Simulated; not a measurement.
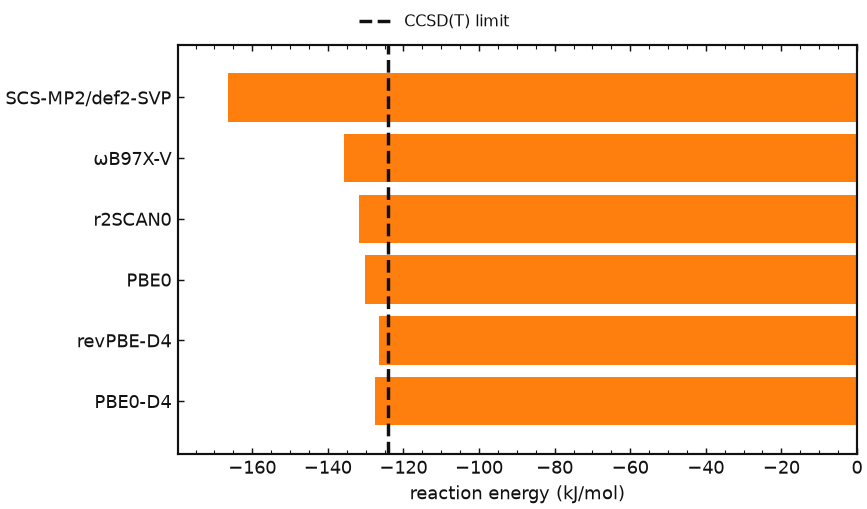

Electronic reaction energy of AlBGeH₆ ([AlH2][BH][GeH3]) + H₂O (O) → AlBH₄O (O[BH][AlH2]) + GeH₄ ([GeH4]) (SMILES in brackets) at several levels (functionals in def2-TZVPP unless a basis is named), isolated molecules at PBE0-D4 triple-zeta geometries, minima by their frequencies, no zero-point or thermal terms. The line is frozen-core CCSD(T) at the basis limit (MP2 extrapolated from triple and quadruple zeta, plus CCSD(T) less MP2 in a smaller set). No dispersion term is added to r2SCAN0 and PBE0. The distance of SCS-MP2/def2-SVP to the limit includes basis error. The limit lies 6.3 kJ/mol from CCSD(T)/def2-TZVPP, so the line itself is uncertain by a part of that.

Which level comes closest to the line (CCSD(T) limit), and which misses most?

Answer. Closest revPBE-D4 (−126.3 kJ/mol), against −124.0 kJ/mol; farthest SCS-MP2/def2-SVP (−166.4 kJ/mol).

What do zero-point energy and temperature add?

Answer. Zero-point change 2.2 kJ/mol; at 298.15 K and 1 bar the CCSD(T) limit plus thermal terms gives an enthalpy of reaction of −125.7 and a free energy of −118.0 kJ/mol (harmonic PBE0-D4 modes, ideal gas).

Caveats: no scalar relativity up to krypton; outer-core shells are correlated without core-valence functions, which makes the correlated values less sure.
